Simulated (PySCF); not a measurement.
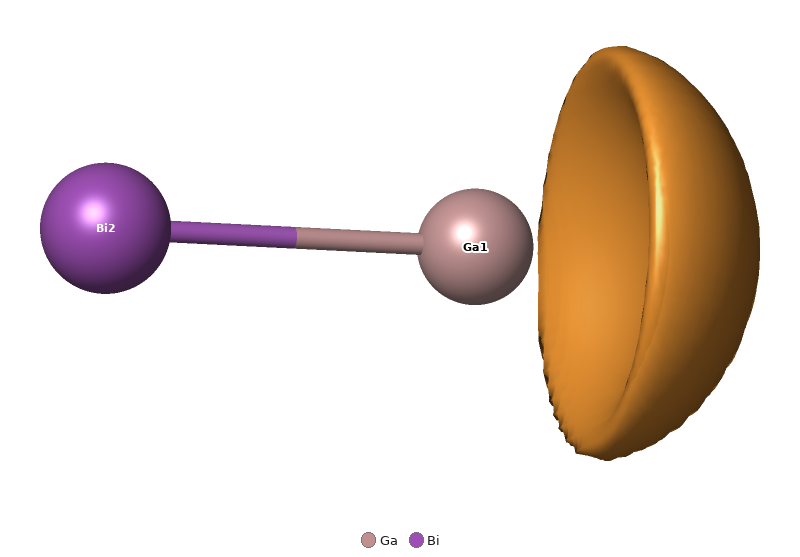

GaBi (triplet). Isosurface of the ELF at 0.9 (orange), seen from one side. Only the valence region is drawn (cores and ρ < 0.01 e/Å³ removed).

Core potentials replace the inner electrons of Bi.

Computed with PySCF 2.14.0, PBE0/def2-SVP, non-relativistic Hamiltonian with scalar-relativistic core potentials where named, at a bond length of 2.849 Å.

```csv
atom,x (Å),y (Å),z (Å)
Ga,0.0000,0.0000,-2.1424
Bi,0.0000,0.0000,0.7066
```

**What do the ELF domains correspond to?**

The surface consists of one lobe on Ga, pointing away from the bonds (non-bonding electrons).

Values along some short contacts:
Ga–Bi (2.85 Å): the ELF is about 0.65 at the midpoint.
